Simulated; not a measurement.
## Single-point calculation of Mo

- system: Mo (C2/m, 2 atoms in the cell)
- method: DFT, LDA, all-electron datasets made for the crystal

The structure was built on a prototype by a generator; it need not be a known phase.

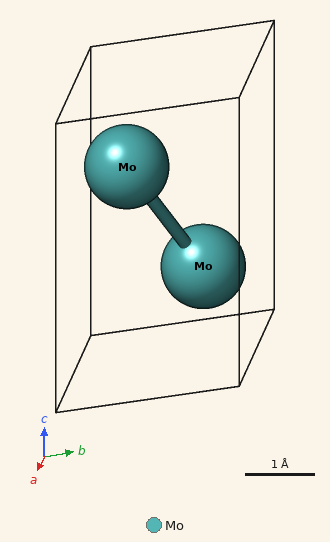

Figure 1. The structure (ball-and-stick view of the cell of the calculation, seen at an oblique angle). An atom can appear more than once, as a periodic image.

Input
```yaml
crystal:
  lattice:
    - [2.8252342238, 0.0, 0.0]
    - [-1.4126171119, 2.4467246095, 0.0]
    - [0.0, 0.0, 4.5768794426]
  atoms:
    - { symbol: Mo, position: [0.3666666667, 0.6833333333, 0.275] }
    - { symbol: Mo, position: [0.6333333333, 0.3166666667, 0.725] }
kpoints:
  mp_grid: { grid: [12, 12, 7] }
scf:
  occupations: { method: fermi_dirac, width: 0.05 }
hamiltonian:
  xc: lda
  pseudopotentials: { kind: all_electron, datasets: crystal }
output:
  forces: true
  stress: true
  eigenvalues: true
  efg: { contact_densities: true }
accuracy: low
```

Launch command:
```bash
dft run input.yaml --threads 1 --pin off --max-ram 2048MiB --backend cpu --events-out ev --progress --plain --runs-dir out
```

Output
```
Error: hamiltonian.pseudopotentials.datasets: crystal, beside a feature not held to (accuracy, as the run sets its own cutoffs) — the datasets of this kind: all_electron run are made for its crystal, and no such run has been held to what stands beside, or a reason given rules it out; change each as told or leave it out, or set another kind (and leave the keys of all_electron out)
```

What the run reported

- outcome: refused by the program
- space group (tolerance 0.01 Å): C2/m (12)
- hardware: 1 thread of Arm Neoverse V2, 112 GiB of memory available, shared host

Diagnosis

Settings chosen away from the usual ones: accuracy = "low". The program refused the input: “hamiltonian.pseudopotentials.datasets: crystal, beside a feature not held to (accuracy, as the run sets its own cutoffs) — the datasets of this kind: all_electron run are made for its crystal, and no such run has been held to what stands beside, or a reason given rules it out …” The input asks for low accuracy.

Time and hardware: the run behind this (2 atoms in its input) lasted 0.03 s of wall time on one thread of Arm Neoverse V2. The machine was shared, so the time is rough. The program was a development build.
